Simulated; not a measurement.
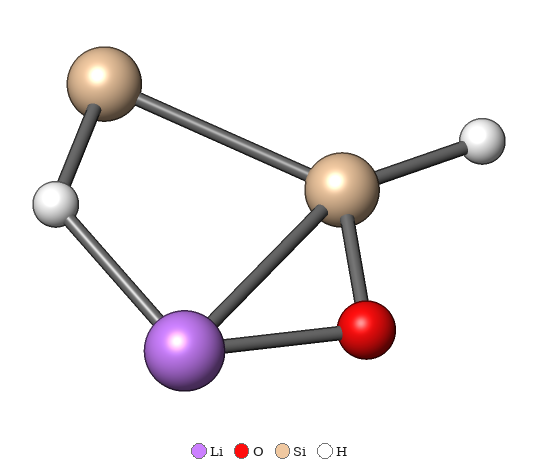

Charge 0, doublet. Computed geometry: PBE-D4/def2-SVP optimisation. No frequency run is at hand to confirm it as a minimum. Method: UKS PBE-D4/def2-SVP.

What does the calculation give?

The species is H₂LiOSi₂.
- dipole moment: 3.76 D
- ⟨S²⟩ of the determinant: 0.753

The run behind this (6 atoms in its input) needed 45 s of wall time on 2 threads of Arm Neoverse V2. The host was shared with other jobs. The program was a development build.
